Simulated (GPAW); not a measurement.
# Geometry or basis: what sets the conductance of CO in line between two Fe chains, part 3 of 3

Aim: the conductance of CO in line between two Fe chains after relaxation, and whether geometry, basis or functional moves it most.

GPAW 26.7.0; GPAW LCAO, PAW setups; relaxation of the junction within the symmetry of its start, lead ends held (the session's first sound run).

So far, conductance (G₀): step 3 (GPAW, dzp, PBE, GPAW) 0.441; step 4 (basis szp(dzp), PBE, GPAW) 0.422; step 5 (basis sz(dzp), PBE, GPAW) 0.489; step 6 (RPBE) 0.423; step 7 (the structure as built: geometry = "as built", PBE, GPAW) 0.814.

### Step 9. Comparison (continued)

Ladder, by row:

```csv
step,code,T at the Fermi level (sum over the listed spins),conductance (G0),r.m.s. T(E) from the first,wall time (s),peak memory (GiB),threads
dzp,GPAW,0.8811,0.4408,0,763.1,1.74,1
szp,GPAW,0.8417,0.4217,0.3048,482.5,1.7,1
sz,GPAW,0.9807,0.4891,0.2705,370.2,1.67,1
dzp-RPBE,GPAW,0.8449,0.4229,0.138,689.6,1.76,1
asbuilt,GPAW,1.626,0.8137,0.7012,786,1.77,1
```

Table of transmission, zone mean, sum over the listed spins by energy, zero at the Fermi level:

```csv
energy (eV),dzp,szp,sz,dzp-RPBE,asbuilt
-2.000,0.916,0.910,0.862,0.928,1.90
-1.650,1.08,1.05,1.01,1.07,1.90
-1.500,1.04,0.991,0.895,1.02,1.84
-1.275,0.930,0.896,0.838,1.90,1.85
-1.200,1.94,0.921,0.576,1.51,1.57
-1.175,1.47,0.903,1.11,1.23,1.26
-1.125,1.38,1.17,0.952,1.05,0.837
-1.000,1.11,0.676,0.915,1.04,0.960
-0.500,0.984,0.996,1.02,0.942,1.40
0.000,0.881,0.842,0.981,0.845,1.63
0.500,0.888,0.848,0.863,0.888,1.90
1.000,0.916,0.857,0.761,0.902,1.75
1.500,1.04,1.18,1.06,1.05,1.24
1.850,1.27,1.44,1.30,1.30,0.331
1.925,0.114,1.49,1.37,0.117,0.122
2.000,0.115,1.48,0.687,0.118,0.115
```

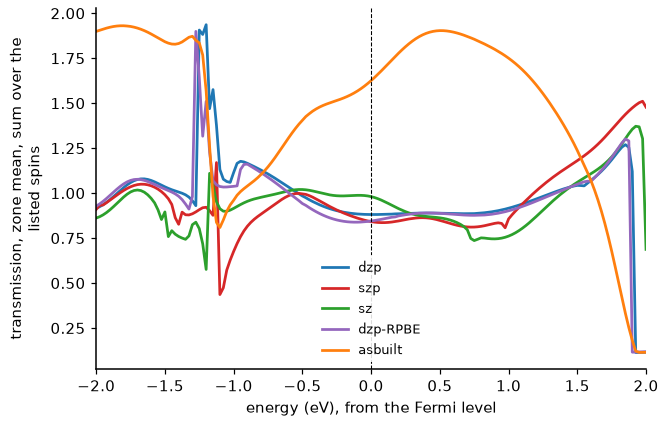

Transmission, zone mean, sum over the listed spins, plotted against energy.

### Step 10. A varied run

One more run, with changed settings.

This step: GPAW LCAO, PAW setups; Landauer transmission from Green's functions with principal layers (ASE), zero bias (GPAW 26.7.0).

Input file run.py:

```python
import json
import numpy as np
from ase import Atoms
from ase.transport.calculators import TransportCalculator
from gpaw import GPAW, FermiDirac
from gpaw.lcao.tools import get_lcao_hamiltonian
from scipy.linalg import eigh

# The junction with lead layers at both ends, along the third cell vector
device = Atoms(
    ['Fe', 'Fe', 'Fe', 'Fe', 'Fe', 'Fe', 'C', 'O', 'Fe', 'Fe', 'Fe', 'Fe', 'Fe', 'Fe'],
    positions=[
        [4.50000, 4.50000, 1.13000],
        [4.50000, 4.50000, 3.39000],
        [4.50000, 4.50000, 5.65000],
        [4.50000, 4.50000, 7.91000],
        [4.50000, 4.50000, 10.17000],
        [4.50000, 4.50000, 12.34136],
        [4.50000, 4.50000, 14.02879],
        [4.50000, 4.50000, 15.24107],
        [4.50000, 4.50000, 17.08208],
        [4.50000, 4.50000, 19.15030],
        [4.50000, 4.50000, 21.41030],
        [4.50000, 4.50000, 23.67030],
        [4.50000, 4.50000, 25.93030],
        [4.50000, 4.50000, 28.19030]],
    cell=[[9.0, 0.0, 0.0], [0.0, 9.0, 0.0], [0.0, 0.0, 29.3203]],
    pbc=True,
    magmoms=[3.0, 3.0, 3.0, 3.0, 3.0, 3.0, 0.0, 0.0, 3.0, 3.0, 3.0, 3.0, 3.0, 3.0])

# One principal layer of the lead: the first 3 atoms of the device
lead = Atoms(
    ['Fe', 'Fe', 'Fe'],
    positions=[
        [4.50000, 4.50000, 1.13000],
        [4.50000, 4.50000, 3.39000],
        [4.50000, 4.50000, 5.65000]],
    cell=[[9.0, 0.0, 0.0], [0.0, 9.0, 0.0], [0.0, 0.0, 6.78]],
    pbc=True,
    magmoms=[3.0, 3.0, 3.0])

settings = dict(mode='lcao', basis='dzp', xc='PBE', h=0.18,
                occupations=FermiDirac(0.1), maxiter=75,
                mixer=dict(beta=0.7, nmaxold=1, weight=1.0),
                convergence=dict(density=0.0001))
energies = np.arange(-2, 2 + 1e-9, 0.025)
eta = 0.0001
n1, n2 = 1, 1
# k and -k transmit alike, so half of the mesh across the current serves
mesh = [(i, j) for i in range(n1) for j in range(n2) if (i, j) <= (-i % n1, -j % n2)]
weights = np.array([1 if (i, j) == (-i % n1, -j % n2) else 2 for i, j in mesh]) / (n1 * n2)

# [... helper functions left out ...]
fermi_lead = ground_state(lead, (1, 1, 17), 'lead.txt')
fermi_device = ground_state(device, (1, 1, 3), 'device.txt')
# [... loop over the mesh left out, but for ...]
        # Shift the lead onto the potential of the device's first layer
        shift = ((H[:, 0, 0] - H0[:, 0, 0]) / S0[0, 0]).real.mean()
# [...]
kT = 8.617333e-5 * 300
bias = [0.1, 0.2, 0.5, 1.0, 1.5, 2.0]
# [... integrals and printing left out ...]
```

The run is started by

```console
OMP_NUM_THREADS=1 OPENBLAS_NUM_THREADS=1 python run.py
```

What it wrote:

```text
gpaw.KohnShamConvergenceError
```

It took 99 s on 1 thread of Arm Neoverse V1, shared host; peak memory 0.34 GiB.

The run stopped without converging, so none of its numbers is a property of the system.

The fault put into the input: mixing far too strong, under a cap of 75 iterations, which ended the run (beta = 0.7, nmaxold = 1 and weight = 1.0).

### Step 11. Results

```yaml
conductance: 0.441 G₀
transmission_at_the_fermi_level_mean_of_the_spins: 0.441
```

In words: In the dzp basis the junction conducts 0.441 G₀ at 300 K, with T = 0.441 as the mean of the two spins at the Fermi level; the szp basis reaches that conductance within 10 %. Relaxation moved atoms by up to 0.19 Å and took the conductance from 0.814 to 0.441 G₀, as a ratio a larger change than the step from dzp to the minimal basis. The current is spin polarised: -88 % at the Fermi level, counted as (up - down)/(up + down). Measured against the first run (dzp), the nearest curve is that of dzp-RPBE (r.m.s. 0.14) and the farthest that of asbuilt (0.70). Over the compared runs wall time goes from 370 s (sz) to 786 s (asbuilt), on a shared host. The leads kept an estimated spacing and the cell its length, so the junction may be under some tension or compression. The geometry comes from the orbital basis, which tends to overbind, and kept the symmetry of the start, so a structure of lower symmetry may lie lower. The moments started parallel, and no other order was tried; chains of Cr or Mn atoms, among others, may prefer antiparallel neighbours. An evenly spaced straight chain is an idealisation: free chains tend to dimerise, zigzag or, where a band edge lies near the Fermi level, turn magnetic. The currents use the zero-bias T(E) throughout, which holds only while the bias is small against the distance to the nearest feature. One magnetic start was tried; another order may lie lower. The thermopower isn't quoted: it samples T(E) farther from the Fermi level than the conductance does, and the energy grid wasn't tested for it.

[Logs are printed without paths, hosts, clocks, repeated set-up lines and the standing remarks that a program may print on its own settings, such as how far it seeks lower states.]

[Hosts, paths, dates, database ids (printed as entryN), source tags and the programs' standing remarks are cut or masked in the printed files.]
